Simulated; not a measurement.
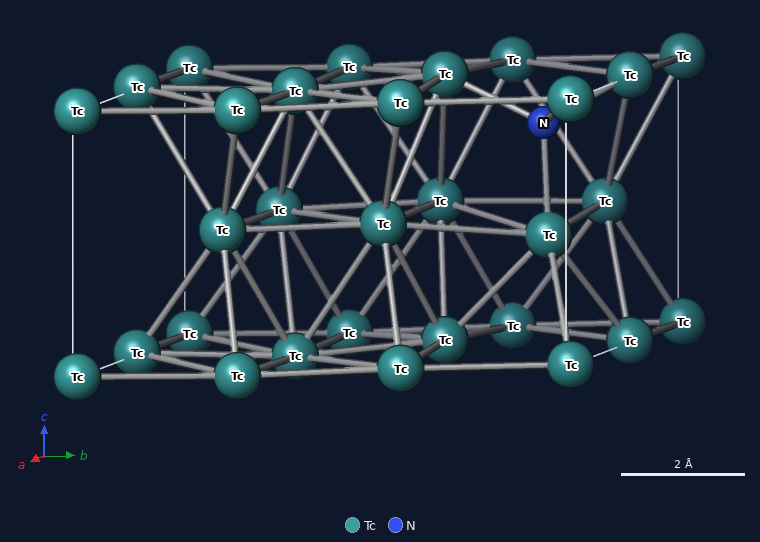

*The starting structure (ball-and-stick view of the cell of the calculation, seen slightly off an axis). An atom can appear more than once, as a periodic image.*

Tc₁₂N: molecular dynamics (part 1 of 5)

System: Tc₁₂N (defect cell, 13 atoms in the cell).
Method: DFT PBE, scalar-relativistic, plane waves, PAW, no spin polarisation.

It belongs to a series of runs on one base structure; here: dynamics from the start.

The input
```yaml
crystal:
  lattice:
    - [5.48, 0.0, 0.0]
    - [-4.11, 7.118729, 0.0]
    - [0.0, 0.0, 4.39496]
  atoms:
    - { symbol: Tc, position: [0.03340175, 0.01684469, 0.01316879] }
    - { symbol: Tc, position: [0.17478872, 0.23084558, 0.49291707] }
    - { symbol: Tc, position: [-0.00442754, 0.33248716, -0.00388837] }
    - { symbol: Tc, position: [0.1589551, 0.55392601, 0.50944068] }
    - { symbol: Tc, position: [-0.00196195, 0.6640193, 0.00887409] }
    - { symbol: Tc, position: [0.16729489, 0.88966783, 0.49409781] }
    - { symbol: Tc, position: [0.48787735, 0.01359007, 0.0156907] }
    - { symbol: Tc, position: [0.67190752, 0.22882411, 0.49645168] }
    - { symbol: Tc, position: [0.51257105, 0.33990441, -0.00882611] }
    - { symbol: Tc, position: [0.67268907, 0.55481068, 0.50667322] }
    - { symbol: Tc, position: [0.47253772, 0.63440787, 0.03286737] }
    - { symbol: Tc, position: [0.66893985, 0.88930704, 0.4478813] }
    - { symbol: "N", position: [0.65848348, 0.87685834, 0.87014558] }
basis:
  ecutwfc: 600.0
kpoints:
  mp_grid: { grid: [4, 3, 4] }
hamiltonian:
  xc: pbe
scf:
  occupations: { method: fermi_dirac, width: 0.1 }
  lower_state_search: "off"
md:
  timestep: 1
  n_steps: 270
  ensemble: nvt_nose_hoover
  temperature: 900.0
  initial_velocities: maxwell_boltzmann
  seed: 964893
  nose_hoover: { tau: 200.0, chain_length: 3 }
```

Run as:
```bash
dft run input.yaml --threads 4 --pin off --max-ram 10240MiB --backend cpu --events-out ev --progress --plain --runs-dir out
```

What the program printed
```
Warning: md: disabling space-group detection — thermal motion breaks the input geometry's symmetry, so no spatial operation reduces the k-mesh or symmetrises the density; time reversal is kept, so that k and −k are solved as one point where they differ and the mesh holds both, and exact exchange and, on two spinor components, a DFT+U term hold to it where the run has them: on two components no moment then forms, and a state that bears one, which a typed moment (crystal.atoms[].spin; refused beside efield: under a hybrid functional) reaches, can lie lower, under hf by electronvolts; crystal.symmetry.detect: false (a key that needs symmetry detection or time reversal refuses this as the deck is read) with time_reversal: false beside it drops time reversal too
Engine: dft, x86_64-unknown-linux-gnu
Pseudopotentials: kind: paw
Pseudopotential: Tc, paw, valence charge 15, recommended cutoff 500 eV (normal), Tc.paw
Pseudopotential: N, paw, valence charge 5, recommended cutoff 420 eV (normal), N.paw
Functional definition: PBE
  parameter kappa = 0.804
  parameter beta = 0.06672455060314922
  exchange = pbe_x(kappa = kappa, mu = beta*pi^2/3)
  correlation = pbe_c(beta = beta)
Crystal: 13 atoms, lattice volume = 171.450 Å³
Basis set: ecut = 600 eV, 5709 PW (Γ), exchange–correlation on 90×144×72 points (8 copies of the dense FFT grid, shifted against one another)
Bands: 111, of which v1, the nominal top of the filled ones, is band 93 counted from 1 (92 counted from 0)
Symmetry: 1 space group operations
k-points: 26 of 48 (time reversal used)
Non-local potential: Tc, projectors of the file, l = 0: 3, l = 1: 3, l = 2: 2, l = 3: 2
Non-local potential: N, projectors of the file, l = 0: 2, l = 1: 2, l = 2: 1
PAW form: soft (Blöchl's): semilocal exchange-correlation on the pseudo side does not see the compensation charge
PAW one-centre angular grid: Tc, 590 points (default); XC on 64 Gauss nodes
PAW one-centre angular grid: N, 110 points (default); XC on 64 Gauss nodes
Initial density: superposition of atomic densities (chi_scale 0.1, normalization cell, long waves kept (reshape's long-wave potential 0.31 eV rms))
Initial wavefunctions: pseudopotential atomic-orbital guess
Functional: x = pbe(κ = 0.804, μ = 0.2195149727645171), c = pbe(β = 0.06672455060314922)
SCF iter   1: F=—  HF=-65165.917653 eV  |F-HF|=—  |Δ(HF+E_count)|=         —  Δρ=9.36e-2  dr2=7.47e1  ethr=3.10e-3  ⟨swp⟩=5.0  Hψ=8890  notcnv=0
preconditioner: auto → Kerker (q_TF=auto, 2.763 Å⁻¹)  [metal: Δε(μ)=0.014 eV  Ē_g=5.278 eV  σ=0.100 eV  W_gap=0.03  n_scr=64 (ndim 8)  ℏωp=26.8 eV  f_vac=0.000  D(μ)=10.01/eV (n_scr^D=100)]
SCF iter   2: F=—  HF=-65161.339750 eV  |F-HF|=—  |Δ(HF+E_count)|=    4.58e0  Δρ=4.83e-2  dr2=2.29e1  ethr=3.10e-3  ⟨swp⟩=2.5  Hψ=4671  notcnv=0  defer=5
SCF iter   3: F=—  HF=-65159.290285 eV  |F-HF|=—  |Δ(HF+E_count)|=    2.05e0  Δρ=1.16e-2  dr2=3.32e-1  ethr=3.10e-3  ⟨swp⟩=3.0  Hψ=5567  notcnv=0  defer=3
SCF iter   4: F=—  HF=-65159.207982 eV  |F-HF|=—  |Δ(HF+E_count)|=   8.23e-2  Δρ=4.50e-3  dr2=1.02e-1  ethr=1.80e-4  ⟨swp⟩=2.0  Hψ=5212  notcnv=0  defer=2
SCF iter   5: F=—  HF=-65159.200369 eV  |F-HF|=—  |Δ(HF+E_count)|=   7.61e-3  Δρ=1.03e-3  dr2=2.83e-3  ethr=5.49e-5  ⟨swp⟩=1.2  Hψ=2890  notcnv=0  defer=2
SCF iter   6: F=—  HF=-65159.200196 eV  |F-HF|=—  |Δ(HF+E_count)|=   1.73e-4  Δρ=3.59e-4  dr2=4.40e-4  ethr=1.53e-6  ⟨swp⟩=2.0  Hψ=3634  notcnv=0  defer=2
SCF iter   7: F=—  HF=-65159.200171 eV  |F-HF|=—  |Δ(HF+E_count)|=   2.44e-5  Δρ=6.35e-5  dr2=5.95e-6  ethr=2.38e-7  ⟨swp⟩=2.0  Hψ=3433  notcnv=0  defer=2
SCF iter   8: F=—  HF=-65159.200007 eV  |F-HF|=—  |Δ(HF+E_count)|=   1.64e-4  Δρ=2.26e-5  dr2=1.77e-6  ethr=3.22e-9  ⟨swp⟩=2.0  Hψ=4065  notcnv=0  defer=2
SCF iter   9: F=—  HF=-65159.200007 eV  |F-HF|=—  |Δ(HF+E_count)|=   1.32e-7  Δρ=3.06e-6  dr2=1.74e-8  ethr=9.55e-10  ⟨swp⟩=1.8  Hψ=2983  notcnv=0  defer=2
SCF iter  10: F=-65159.200007 eV  HF=-65159.200007 eV  |F-HF|=5.02e-10  |Δ(HF+E_count)|=   2.42e-9  Δρ=6.80e-7  dr2=8.85e-10  ethr=7.03e-12  ⟨swp⟩=4.0  Hψ=9040  notcnv=0
SCF 1 converged in 10 iterations: F = -65159.200007 eV  dr2 = 8.85e-10
  greatest PAW one-centre occupation: 0.990 electrons in one spin orbital (limit 2), on the Tc atom at site 10 (counted from 0), in its partial waves of l = 0
md step     0: t =     0.00 fs  T =   900.0 K  F+E_penalty+E_count = -65159.20000705 eV  E_kin = 1.396008 eV  conserved = -65157.80399906 eV  (10 SCF iters)
Initial density: handed on by an earlier stage of this run
Initial wavefunctions: those handed on with the density
iter 1 solved again at ethr=2.77e-6 eV; its pass at ethr=3.10e-3 eV (dr2=5.13e-3 eV) is discarded
SCF iter   1: F=—  HF=-65159.198291 eV  |F-HF|=—  |Δ(HF+E_count)|=         —  Δρ=1.07e-3  dr2=4.39e-3  ethr=2.77e-6  ⟨swp⟩=1.6  Hψ=12029  notcnv=0
preconditioner: auto → Kerker (q_TF=auto, 2.763 Å⁻¹)  [metal: Δε(μ)=0.004 eV  Ē_g=5.163 eV  σ=0.100 eV  W_gap=0.01  n_scr=64 (ndim 8)  ℏωp=26.8 eV  f_vac=0.000  D(μ)=12.26/eV (n_scr^D=132)]
SCF iter   2: F=—  HF=-65159.197896 eV  |F-HF|=—  |Δ(HF+E_count)|=   3.96e-4  Δρ=5.76e-4  dr2=1.34e-3  ethr=2.37e-6  ⟨swp⟩=1.0  Hψ=2886  notcnv=0
SCF iter   3: F=—  HF=-65159.197685 eV  |F-HF|=—  |Δ(HF+E_count)|=   2.11e-4  Δρ=8.77e-5  dr2=2.34e-5  ethr=7.26e-7  ⟨swp⟩=2.2  Hψ=3802  notcnv=0
SCF iter   4: F=—  HF=-65159.197656 eV  |F-HF|=—  |Δ(HF+E_count)|=   2.82e-5  Δρ=2.52e-5  dr2=1.02e-6  ethr=1.27e-8  ⟨swp⟩=2.0  Hψ=4064  notcnv=0
SCF iter   5: F=—  HF=-65159.197526 eV  |F-HF|=—  |Δ(HF+E_count)|=   1.31e-4  Δρ=6.67e-6  dr2=8.05e-8  ethr=5.54e-10  ⟨swp⟩=2.0  Hψ=4044  notcnv=0
SCF iter   6: F=-65159.197526 eV  HF=-65159.197526 eV  |F-HF|=1.40e-9  |Δ(HF+E_count)|=   7.56e-9  Δρ=1.42e-6  dr2=3.74e-9  ethr=7.03e-12  ⟨swp⟩=4.0  Hψ=9070  notcnv=0
SCF 2 converged in 6 iterations: F = -65159.197526 eV  dr2 = 3.74e-9
  greatest PAW one-centre occupation: 0.990 electrons in one spin orbital (limit 2), on the Tc atom at site 8 (counted from 0), in its partial waves of l = 0
md step     1: t =     1.00 fs  T =   898.4 K  F+E_penalty+E_count = -65159.19752571 eV  E_kin = 1.393532 eV  conserved = -65157.80399355 eV  (6 SCF iters)
[... from here on the SCF iterations and repeated set-up lines of each step are left out, up to the last step ...]
SCF 3 converged in 6 iterations: F = -65159.191060 eV  dr2 = 3.71e-9
md step     2: t =     2.00 fs  T =   894.2 K  F+E_penalty+E_count = -65159.19105956 eV  E_kin = 1.387075 eV  conserved = -65157.80398434 eV  (6 SCF iters)
md step     3: t =     3.00 fs  T =   887.6 K  F+E_penalty+E_count = -65159.18073827 eV  E_kin = 1.376767 eV  conserved = -65157.80397206 eV  (6 SCF iters)
md step     4: t =     4.00 fs  T =   878.6 K  F+E_penalty+E_count = -65159.16674297 eV  E_kin = 1.362788 eV  conserved = -65157.80395713 eV  (6 SCF iters)
md step     5: t =     5.00 fs  T =   867.4 K  F+E_penalty+E_count = -65159.14929928 eV  E_kin = 1.345365 eV  conserved = -65157.80394003 eV  (3 SCF iters)
md step     6: t =     6.00 fs  T =   854.1 K  F+E_penalty+E_count = -65159.12866799 eV  E_kin = 1.324758 eV  conserved = -65157.80392154 eV  (2 SCF iters)
md step     7: t =     7.00 fs  T =   838.9 K  F+E_penalty+E_count = -65159.10513418 eV  E_kin = 1.301252 eV  conserved = -65157.80390234 eV  (3 SCF iters)
md step     8: t =     8.00 fs  T =   822.1 K  F+E_penalty+E_count = -65159.07899511 eV  E_kin = 1.275145 eV  conserved = -65157.80388308 eV  (2 SCF iters)
md step     9: t =     9.00 fs  T =   803.8 K  F+E_penalty+E_count = -65159.05054834 eV  E_kin = 1.246735 eV  conserved = -65157.80386448 eV  (2 SCF iters)
md step    10: t =    10.00 fs  T =   784.1 K  F+E_penalty+E_count = -65159.02008063 eV  E_kin = 1.216309 eV  conserved = -65157.80384715 eV  (6 SCF iters)
md step    11: t =    11.00 fs  T =   763.4 K  F+E_penalty+E_count = -65158.98785878 eV  E_kin = 1.184135 eV  conserved = -65157.80383159 eV  (2 SCF iters)
md step    12: t =    12.00 fs  T =   741.7 K  F+E_penalty+E_count = -65158.95412303 eV  E_kin = 1.150452 eV  conserved = -65157.80381796 eV  (3 SCF iters)
md step    13: t =    13.00 fs  T =   719.1 K  F+E_penalty+E_count = -65158.91908356 eV  E_kin = 1.115473 eV  conserved = -65157.80380631 eV  (2 SCF iters)
md step    14: t =    14.00 fs  T =   695.9 K  F+E_penalty+E_count = -65158.88292020 eV  E_kin = 1.079377 eV  conserved = -65157.80379643 eV  (3 SCF iters)
md step    15: t =    15.00 fs  T =   672.0 K  F+E_penalty+E_count = -65158.84578512 eV  E_kin = 1.042319 eV  conserved = -65157.80378789 eV  (2 SCF iters)
md step    16: t =    16.00 fs  T =   647.5 K  F+E_penalty+E_count = -65158.80780803 eV  E_kin = 1.004428 eV  conserved = -65157.80378031 eV  (2 SCF iters)
md step    17: t =    17.00 fs  T =   622.7 K  F+E_penalty+E_count = -65158.76910316 eV  E_kin = 0.965819 eV  conserved = -65157.80377326 eV  (2 SCF iters)
md step    18: t =    18.00 fs  T =   597.4 K  F+E_penalty+E_count = -65158.72977702 eV  E_kin = 0.926601 eV  conserved = -65157.80376630 eV  (2 SCF iters)
md step    19: t =    19.00 fs  T =   571.8 K  F+E_penalty+E_count = -65158.68993623 eV  E_kin = 0.886879 eV  conserved = -65157.80375886 eV  (3 SCF iters)
md step    20: t =    20.00 fs  T =   545.9 K  F+E_penalty+E_count = -65158.64969450 eV  E_kin = 0.846768 eV  conserved = -65157.80375050 eV  (6 SCF iters)
md step    21: t =    21.00 fs  T =   519.9 K  F+E_penalty+E_count = -65158.60917827 eV  E_kin = 0.806395 eV  conserved = -65157.80374111 eV  (3 SCF iters)
md step    22: t =    22.00 fs  T =   493.8 K  F+E_penalty+E_count = -65158.56853057 eV  E_kin = 0.765901 eV  conserved = -65157.80373067 eV  (2 SCF iters)
md step    23: t =    23.00 fs  T =   467.7 K  F+E_penalty+E_count = -65158.52791287 eV  E_kin = 0.725448 eV  conserved = -65157.80371903 eV  (3 SCF iters)
md step    24: t =    24.00 fs  T =   441.8 K  F+E_penalty+E_count = -65158.48750503 eV  E_kin = 0.685214 eV  conserved = -65157.80370628 eV  (2 SCF iters)
md step    25: t =    25.00 fs  T =   416.1 K  F+E_penalty+E_count = -65158.44750361 eV  E_kin = 0.645396 eV  conserved = -65157.80369279 eV  (3 SCF iters)
md step    26: t =    26.00 fs  T =   390.8 K  F+E_penalty+E_count = -65158.40811873 eV  E_kin = 0.606201 eV  conserved = -65157.80367880 eV  (2 SCF iters)
md step    27: t =    27.00 fs  T =   366.1 K  F+E_penalty+E_count = -65158.36956998 eV  E_kin = 0.567849 eV  conserved = -65157.80366466 eV  (2 SCF iters)
md step    28: t =    28.00 fs  T =   342.1 K  F+E_penalty+E_count = -65158.33208163 eV  E_kin = 0.530561 eV  conserved = -65157.80365055 eV  (3 SCF iters)
md step    29: t =    29.00 fs  T =   318.8 K  F+E_penalty+E_count = -65158.29587759 eV  E_kin = 0.494561 eV  conserved = -65157.80363670 eV  (2 SCF iters)
md step    30: t =    30.00 fs  T =   296.6 K  F+E_penalty+E_count = -65158.26117640 eV  E_kin = 0.460066 eV  conserved = -65157.80362351 eV  (6 SCF iters)
md step    31: t =    31.00 fs  T =   275.5 K  F+E_penalty+E_count = -65158.22818641 eV  E_kin = 0.427282 eV  conserved = -65157.80361133 eV  (2 SCF iters)
md step    32: t =    32.00 fs  T =   255.6 K  F+E_penalty+E_count = -65158.19710142 eV  E_kin = 0.396403 eV  conserved = -65157.80360038 eV  (3 SCF iters)
md step    33: t =    33.00 fs  T =   237.0 K  F+E_penalty+E_count = -65158.16809673 eV  E_kin = 0.367602 eV  conserved = -65157.80359073 eV  (2 SCF iters)
md step    34: t =    34.00 fs  T =   219.9 K  F+E_penalty+E_count = -65158.14132579 eV  E_kin = 0.341033 eV  conserved = -65157.80358265 eV  (3 SCF iters)
md step    35: t =    35.00 fs  T =   204.3 K  F+E_penalty+E_count = -65158.11691734 eV  E_kin = 0.316823 eV  conserved = -65157.80357629 eV  (2 SCF iters)
md step    36: t =    36.00 fs  T =   190.2 K  F+E_penalty+E_count = -65158.09497327 eV  E_kin = 0.295074 eV  conserved = -65157.80357170 eV  (2 SCF iters)
md step    37: t =    37.00 fs  T =   177.8 K  F+E_penalty+E_count = -65158.07556703 eV  E_kin = 0.275860 eV  conserved = -65157.80356895 eV  (3 SCF iters)
md step    38: t =    38.00 fs  T =   167.1 K  F+E_penalty+E_count = -65158.05874280 eV  E_kin = 0.259225 eV  conserved = -65157.80356804 eV  (2 SCF iters)
md step    39: t =    39.00 fs  T =   158.1 K  F+E_penalty+E_count = -65158.04451539 eV  E_kin = 0.245185 eV  conserved = -65157.80356896 eV  (2 SCF iters)
md step    40: t =    40.00 fs  T =   150.7 K  F+E_penalty+E_count = -65158.03287096 eV  E_kin = 0.233727 eV  conserved = -65157.80357155 eV  (6 SCF iters)
md step    41: t =    41.00 fs  T =   144.9 K  F+E_penalty+E_count = -65158.02376856 eV  E_kin = 0.224810 eV  conserved = -65157.80357566 eV  (3 SCF iters)
md step    42: t =    42.00 fs  T =   140.8 K  F+E_penalty+E_count = -65158.01714250 eV  E_kin = 0.218372 eV  conserved = -65157.80358111 eV  (2 SCF iters)
md step    43: t =    43.00 fs  T =   138.2 K  F+E_penalty+E_count = -65158.01290552 eV  E_kin = 0.214327 eV  conserved = -65157.80358765 eV  (3 SCF iters)
md step    44: t =    44.00 fs  T =   137.0 K  F+E_penalty+E_count = -65158.01095255 eV  E_kin = 0.212571 eV  conserved = -65157.80359502 eV  (2 SCF iters)
md step    45: t =    45.00 fs  T =   137.3 K  F+E_penalty+E_count = -65158.01116515 eV  E_kin = 0.212990 eV  conserved = -65157.80360286 eV  (2 SCF iters)
md step    46: t =    46.00 fs  T =   138.9 K  F+E_penalty+E_count = -65158.01341604 eV  E_kin = 0.215456 eV  conserved = -65157.80361098 eV  (3 SCF iters)
md step    47: t =    47.00 fs  T =   141.7 K  F+E_penalty+E_count = -65158.01757383 eV  E_kin = 0.219843 eV  conserved = -65157.80361920 eV  (2 SCF iters)
md step    48: t =    48.00 fs  T =   145.7 K  F+E_penalty+E_count = -65158.02350754 eV  E_kin = 0.226021 eV  conserved = -65157.80362723 eV  (2 SCF iters)
md step    49: t =    49.00 fs  T =   150.8 K  F+E_penalty+E_count = -65158.03109065 eV  E_kin = 0.233868 eV  conserved = -65157.80363475 eV  (3 SCF iters)
md step    50: t =    50.00 fs  T =   156.8 K  F+E_penalty+E_count = -65158.04020449 eV  E_kin = 0.243266 eV  conserved = -65157.80364157 eV  (6 SCF iters)
md step    51: t =    51.00 fs  T =   163.8 K  F+E_penalty+E_count = -65158.05074063 eV  E_kin = 0.254109 eV  conserved = -65157.80364762 eV  (2 SCF iters)
md step    52: t =    52.00 fs  T =   171.7 K  F+E_penalty+E_count = -65158.06260234 eV  E_kin = 0.266305 eV  conserved = -65157.80365292 eV  (3 SCF iters)
md step    53: t =    53.00 fs  T =   180.4 K  F+E_penalty+E_count = -65158.07570464 eV  E_kin = 0.279771 eV  conserved = -65157.80365757 eV  (2 SCF iters)
md step    54: t =    54.00 fs  T =   189.8 K  F+E_penalty+E_count = -65158.08997340 eV  E_kin = 0.294434 eV  conserved = -65157.80366166 eV  (3 SCF iters)
md step    55: t =    55.00 fs  T =   200.0 K  F+E_penalty+E_count = -65158.10534313 eV  E_kin = 0.310232 eV  conserved = -65157.80366545 eV  (2 SCF iters)
md step    56: t =    56.00 fs  T =   210.9 K  F+E_penalty+E_count = -65158.12175382 eV  E_kin = 0.327107 eV  conserved = -65157.80366921 eV  (2 SCF iters)
md step    57: t =    57.00 fs  T =   222.4 K  F+E_penalty+E_count = -65158.13914710 eV  E_kin = 0.345004 eV  conserved = -65157.80367322 eV  (2 SCF iters)
md step    58: t =    58.00 fs  T =   234.6 K  F+E_penalty+E_count = -65158.15746199 eV  E_kin = 0.363863 eV  conserved = -65157.80367772 eV  (2 SCF iters)
md step    59: t =    59.00 fs  T =   247.3 K  F+E_penalty+E_count = -65158.17663063 eV  E_kin = 0.383620 eV  conserved = -65157.80368286 eV  (2 SCF iters)
md step    60: t =    60.00 fs  T =   260.6 K  F+E_penalty+E_count = -65158.19657445 eV  E_kin = 0.404199 eV  conserved = -65157.80368874 eV  (6 SCF iters)
md step    61: t =    61.00 fs  T =   274.3 K  F+E_penalty+E_count = -65158.21720111 eV  E_kin = 0.425509 eV  conserved = -65157.80369551 eV  (3 SCF iters)
md step    62: t =    62.00 fs  T =   288.5 K  F+E_penalty+E_count = -65158.23840258 eV  E_kin = 0.447445 eV  conserved = -65157.80370333 eV  (2 SCF iters)
md step    63: t =    63.00 fs  T =   302.9 K  F+E_penalty+E_count = -65158.26005463 eV  E_kin = 0.469885 eV  conserved = -65157.80371212 eV  (3 SCF iters)
md step    64: t =    64.00 fs  T =   317.6 K  F+E_penalty+E_count = -65158.28201760 eV  E_kin = 0.492691 eV  conserved = -65157.80372164 eV  (2 SCF iters)
md step    65: t =    65.00 fs  T =   332.5 K  F+E_penalty+E_count = -65158.30413873 eV  E_kin = 0.515713 eV  conserved = -65157.80373174 eV  (2 SCF iters)
md step    66: t =    66.00 fs  T =   347.4 K  F+E_penalty+E_count = -65158.32625561 eV  E_kin = 0.538790 eV  conserved = -65157.80374216 eV  (3 SCF iters)
md step    67: t =    67.00 fs  T =   362.2 K  F+E_penalty+E_count = -65158.34820045 eV  E_kin = 0.561755 eV  conserved = -65157.80375259 eV  (2 SCF iters)
```

Run time: the PBE dynamics run behind this (13 atoms in its input) took 17 min on 4 threads of AMD EPYC 9R45 (Zen 5), with a peak memory of 1.8 GiB. The host was shared, and the program was a development build.
